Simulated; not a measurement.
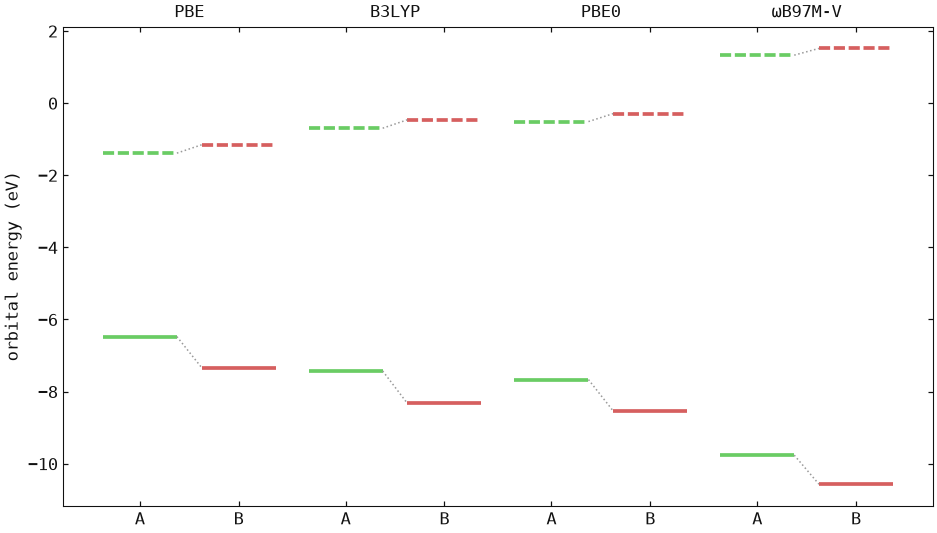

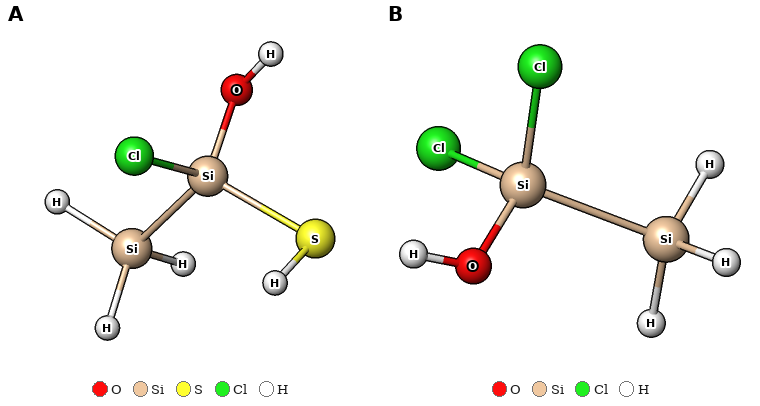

One change: A, Si₂H₅SOCl (SMILES O[Si@@]([SiH3])(S)Cl), becomes B, Si₂H₄OCl₂ (SMILES O[Si]([SiH3])(Cl)Cl). SH on Si is replaced by Cl. HOMO (solid) and LUMO (dashed) computed in def2-TZVPP at PBE0-D4/def2-TZVP geometries, both minima by their frequencies, gas phase. Empty levels above zero depend strongly on the basis.

### What does the change do to HOMO and LUMO?

PBE: the HOMO falls by 0.86 eV, the LUMO rises by 0.23 eV, and the separation goes from 5.09 to 6.18 eV. B3LYP: the HOMO falls by 0.90 eV, the LUMO rises by 0.23 eV, and the separation goes from 6.73 to 7.87 eV. PBE0: the HOMO falls by 0.87 eV, the LUMO rises by 0.22 eV, and the separation goes from 7.16 to 8.25 eV. ωB97M-V: the HOMO falls by 0.80 eV, the LUMO rises by 0.19 eV, and the separation goes from 11.09 to 12.09 eV.

### Do the functionals agree on the effect?

They agree on the direction for both levels; the HOMO shift lies between −0.90 and −0.80 eV and the LUMO shift between 0.19 and 0.23 eV, while the separations themselves differ by up to 6.0 eV between functionals.
